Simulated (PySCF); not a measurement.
# VN₅H₁₅ (+2): ligand-field states

Aim: compute the ligand-field states of VN₅H₁₅ (+2).

Computed with PySCF 2.14.0 and routines of our own; the level stands in each step. Atoms count from 0.

## Step 1: The starting structure

21 atoms, charge 2, states of the metal's open shell are computed; geometry from: model start, shaken.

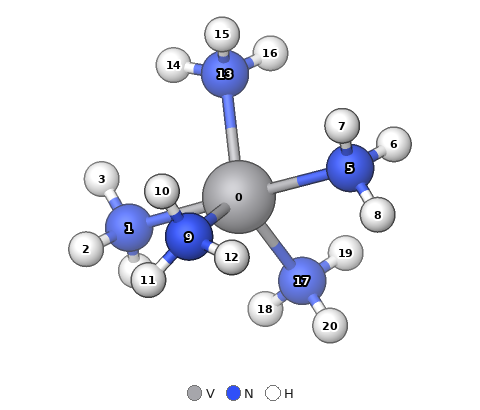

The starting geometry (vanadium grey, nitrogen blue, hydrogen white); sticks join atoms by distance alone.

## Step 2: Relaxing the molecule at PBE0-D3(BJ)/def2-SVP

Job settings and geometry (Å):

```
{"job": {"xc": "PBE0", "basis": "def2-SVP", "d3": "d3bj", "grid": 1, "maxiter": 45, "solvent": "water", "kind": "geom"}, "charge": 2, "metal": "V", "open_shell": "d3"}
V      0.000020     0.004480    -0.004110
N     -0.013360    -0.006820     2.145130
H      0.943260     0.020100     2.542950
H     -0.480490     0.823450     2.555690
H     -0.469600    -0.830060     2.549900
N      0.010430    -0.020160    -2.166860
H     -0.970880    -0.019340    -2.577960
H      0.467650     0.797090    -2.546270
H      0.473530    -0.818910    -2.588090
N      2.151920    -0.000730     0.001700
H      2.527380     0.935190    -0.014680
H      2.538200    -0.455270     0.803990
H      2.549850    -0.457910    -0.824860
N     -1.081680     1.872270     0.000960
H     -1.293540     2.209800     0.962740
H     -0.591610     2.629600    -0.469390
H     -1.991560     1.830610    -0.459750
N     -1.097990    -1.869500     0.008650
H     -1.278000    -2.198410     0.941360
H     -1.971930    -1.779030    -0.481310
H     -0.565350    -2.623660    -0.469270
```

Launch:

```console
$ OMP_NUM_THREADS=1 python lf_run.py task.json out
```

One launch serves the whole session: the jobs run in the order shown.

What it wrote:

```text
step   0  E = -1225.85430042  max force = 0.036401
step   1  E = -1225.86387811  max force = 0.008892
step   2  E = -1225.86797971  max force = 0.008446
step   3  E = -1225.87278910  max force = 0.008329
step   4  E = -1225.87438295  max force = 0.007783
step   5  E = -1225.87563005  max force = 0.004232
step   6  E = -1225.87601095  max force = 0.001924
step   7  E = -1225.87624474  max force = 0.001701
step   8  E = -1225.87632541  max force = 0.001594
step   9  E = -1225.87638628  max force = 0.000701
step  10  E = -1225.87639742  max force = 0.000331
optimisation converged
```

It took 9.4 min on 1 thread of Arm Neoverse V2, shared host; peak memory 1.7 GiB.

Relaxation path:

```
step  energy from step 0 (eV)  largest force component (eV/Å)
   0                   0.0000                          1.8718
   1                  -0.2606                          0.4572
   2                  -0.3722                          0.4343
   3                  -0.5031                          0.4283
   4                  -0.5465                          0.4002
   5                  -0.5804                          0.2176
   6                  -0.5908                          0.0989
   7                  -0.5971                          0.0875
   8                  -0.5993                          0.0820
   9                  -0.6010                          0.0360
  10                  -0.6013                          0.0170
```

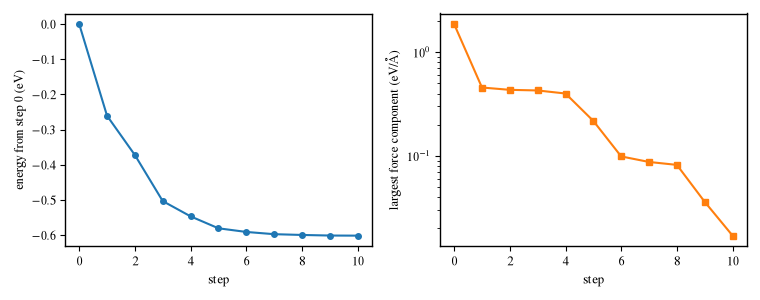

Energy and force, step by step.

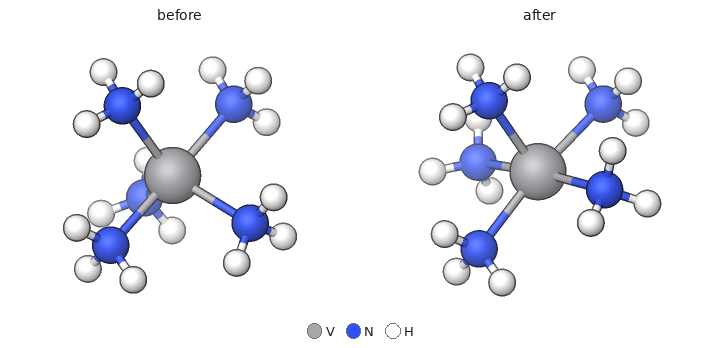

Before and after, at one scale.

Close pairs (by a distance rule), those that changed most:

```
   bond  before (Å)  after (Å)  change (Å)
  V0–N1       2.149      2.200      +0.050
  V0–N9       2.152      2.195      +0.043
  N5–H6       1.064      1.022      -0.042
 V0–N13       2.158      2.197      +0.038
  V0–N5       2.163      2.192      +0.030
 N9–H11       1.000      1.022      +0.023
N13–H14       1.041      1.022      -0.019
N17–H20       1.040      1.022      -0.018
```

The end geometry stands in the next job.

```
                         at the end point                value
  point group (found at 0.08 Å tolerance)                   C1
rotational constants (GHz, main isotopes)  1.923, 1.888, 1.409
                                     ⟨S²⟩                3.757
```

## Step 3: Ligand-field states: state-averaged CASSCF in water

Job settings and geometry (Å):

```
{"job": {"kind": "lf", "basis": {"metal": "x2c-TZVPall", "ligand": "x2c-SVPall"}, "nevpt": true, "solvent": "water"}, "charge": 2, "metal": "V", "open_shell": "d3"}
V      0.000000     0.000000     0.000000
N      2.193399    -0.019208    -0.166625
H      2.564617    -0.833997    -0.660034
H      2.589125     0.791435    -0.647220
H      2.646651    -0.033295     0.749830
N     -2.188735     0.011272    -0.127085
H     -2.605179     0.829236     0.322446
H     -2.555178     0.013685    -1.081968
H     -2.621278    -0.797075     0.324960
N      0.008767    -2.190505    -0.135179
H      0.015848    -2.556664    -1.090170
H      0.825125    -2.606930     0.318083
H     -0.800969    -2.624560     0.312882
N     -0.021698     2.191902    -0.140964
H      0.903370     2.626371    -0.142392
H     -0.490290     2.551528    -0.975898
H     -0.517522     2.617898     0.645412
N     -0.040685    -0.007100     2.158496
H      0.884338    -0.005336     2.593332
H     -0.528276     0.801296     2.550518
H     -0.520013    -0.825839     2.538801
```

Method: state-averaged CASSCF of the metal d shell, SC-NEVPT2 on the averaged canonical orbitals, state-interaction spin-orbit coupling.

What it wrote:

```text
basis functions 193, electrons 71, active (3e, 5o)
stage 1: DIIS on the effective Fock matrix, level shift 0.30
cycle   1  E = -1226.5199890466  dE = -1.227e+03  max|g| = 1.871e+00
cycle   2  E = -1226.6019320901  dE = -8.194e-02  max|g| = 1.586e+00
cycle   3  E = -1225.8330687307  dE =  7.689e-01  max|g| = 1.966e+00
cycle   4  E = -1228.7146815390  dE = -2.882e+00  max|g| = 4.133e-01
cycle   5  E = -1228.9315552670  dE = -2.169e-01  max|g| = 8.663e-02
cycle   6  E = -1228.9470484137  dE = -1.549e-02  max|g| = 4.371e-02
cycle   7  E = -1228.9517464674  dE = -4.698e-03  max|g| = 2.895e-02
cycle   8  E = -1228.9538897919  dE = -2.143e-03  max|g| = 8.540e-03
cycle   9  E = -1228.9542760449  dE = -3.863e-04  max|g| = 4.543e-03
cycle  10  E = -1228.9543699198  dE = -9.387e-05  max|g| = 3.273e-03
cycle  11  E = -1228.9544106805  dE = -4.076e-05  max|g| = 1.848e-03
cycle  12  E = -1228.9544235245  dE = -1.284e-05  max|g| = 8.573e-04
cycle  13  E = -1228.9544271995  dE = -3.675e-06  max|g| = 5.606e-04
cycle  14  E = -1228.9544286712  dE = -1.472e-06  max|g| = 3.138e-04
cycle  15  E = -1228.9544290920  dE = -4.208e-07  max|g| = 1.727e-04
cycle  16  E = -1228.9544292045  dE = -1.125e-07  max|g| = 8.742e-05
cycle  17  E = -1228.9544292317  dE = -2.716e-08  max|g| = 5.253e-05
cycle  18  E = -1228.9544292389  dE = -7.173e-09  max|g| = 2.956e-05
cycle  19  E = -1228.9544292407  dE = -1.873e-09  max|g| = 1.606e-05
cycle  20  E = -1228.9544292412  dE = -4.941e-10  max|g| = 8.552e-06
converged average energy = -1228.9544292412

 mult deg   label        CASSCF/cm-1   NEVPT2/cm-1
   4   1   4F                  0.0           0.0
   4   1   4F               7825.7        7750.9
   4   1   4F               7887.4        7841.0
   4   1   4F              13237.8       12589.2
   2   1   2G              15635.2       13701.1
   2   1   2G              15868.2       14067.7
   2   1   2G              16440.7       14666.1
   2   1   2G              16510.4       14719.2
   2   1   2G              16591.5       14800.0
   4   1   4F              15106.2       17284.8
   2   1   2G              21204.8       18811.0
   2   1   2G              21230.3       18871.9
   2   1   2H              21409.1       19076.4
   2   1   2G              22333.5       20636.0
   2   1   2H              22802.3       20943.7
   2   1   2H              22826.8       20997.0
   4   1   4F              19891.9       21885.2
   4   1   4F              19903.6       21948.8
   2   1   2H              25988.8       24229.1
   2   1   2P              26722.0       24494.4
   2   1   2P              26774.7       24561.3
   2   1   2D              27755.8       25352.0
   2   1   2G              27770.5       26160.9
   4   1   4P              28067.0       28287.6
   4   1   4P              29774.7       29363.6
   4   1   4P              29909.0       29482.1
   2   1   2H              30894.4       30049.3
   2   1   2D              32921.5       31132.6
   2   1   2P              32648.9       32057.8
   2   1   2H              34451.1       34071.3
   2   1   2H              34513.5       34148.0
   2   1   2F              40119.6       35566.8
   2   1   2H              36868.7       36833.3
   2   1   2H              36934.4       36910.7
   2   1   2H              39143.8       39616.3
   2   1   2F              41725.5       40216.9
   2   1   2F              44612.4       41733.9
   2   1   2F              44717.4       41791.7
   2   1   2D              42763.1       42196.6
   2   1   2D              45336.1       42288.7
   2   1   2D              42853.9       42300.6
   2   1   2F              46853.7       42945.9
   2   1   2F              45063.3       42981.2
   2   1   2F              46932.0       43002.0
   2   1   2F              47603.9       45238.1
   2   1   2D              65345.1       58579.6
   2   1   2D              65893.7       60909.9
   2   1   2D              65968.9       61006.5
   2   1   2D              64515.1       61127.9
   2   1   2D              75566.6       70678.5

spin-orbit levels / cm-1
      0.00  x2  4F 1.00
      1.05  x2  4F 1.00
   7687.44  x2  4F 0.71 4F 0.29
   7744.62  x2  4F 0.90 4F 0.10
   7855.82  x2  4F 0.90 4F 0.10
   7904.70  x2  4F 0.71 4F 0.29
  12583.97  x2  4F 0.99
  12591.12  x2  4F 1.00
  13707.44  x2  2G 0.99
  14057.20  x2  2G 0.99
  14657.71  x2  2G 0.84 2G 0.14
  14725.87  x2  2G 0.76 2G 0.13 2G 0.11
  14815.34  x2  2G 0.86 2G 0.09 2G 0.04
  17290.52  x2  4F 1.00
  17292.19  x2  4F 0.99
  18796.81  x2  2G 0.81 2G 0.18
  18890.06  x2  2G 0.81 2G 0.18
  19084.96  x2  2H 0.99
  20638.66  x2  2G 0.98
  20945.37  x2  2H 0.90 2H 0.09
  21009.96  x2  2H 0.90 2H 0.09
  21882.14  x2  4F 0.84 4F 0.16
  21904.70  x2  4F 0.97
  21971.26  x2  4F 0.96 4F 0.03
  21974.51  x2  4F 0.84 4F 0.15
  24238.59  x2  2H 1.00
  24476.10  x2  2P 0.83 2P 0.17
  24575.75  x2  2P 0.83 2P 0.17
  25365.83  x2  2D 0.99
  26170.97  x2  2G 1.00
```

Run time: 20 s. Hardware: 1 thread of Arm Neoverse V2, shared host; peak memory 0.88 GiB.

In short:

```
             quantity     value
spin-orbit constant ζ  162 cm⁻¹
```

Powder susceptibility:

```
T (K)  χT (cm³ K/mol)  μ(eff)
    2           1.774    3.77
    5           1.804    3.80
   10           1.810    3.80
   20           1.813    3.81
   30           1.815    3.81
   50           1.818    3.81
   75           1.822    3.82
  100           1.826    3.82
  150           1.834    3.83
  200           1.842    3.84
  250           1.850    3.85
  300           1.857    3.85
```

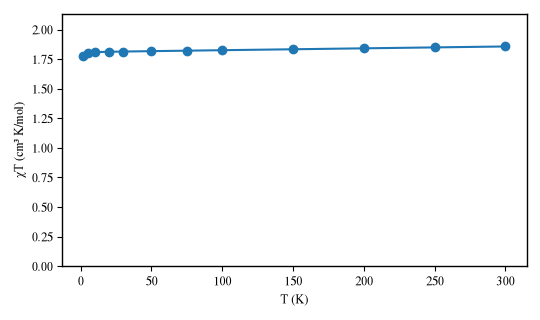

χT against temperature.

Orbitals, density, ELF and potential are computed afterwards from the orbital file.

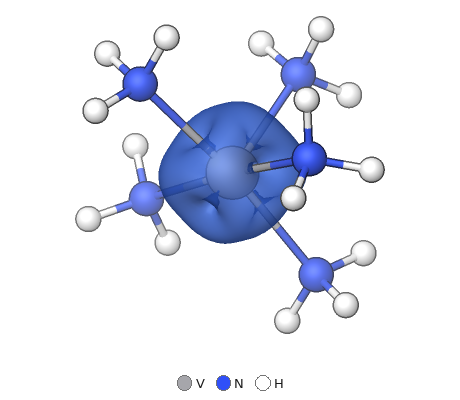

Spin density at ±0.1 e/Å³ (alpha excess blue, beta excess red).

In these pictures sticks join atoms by distance alone, so bonds to metals can be missing or extra.

[end of part 1 of 2]
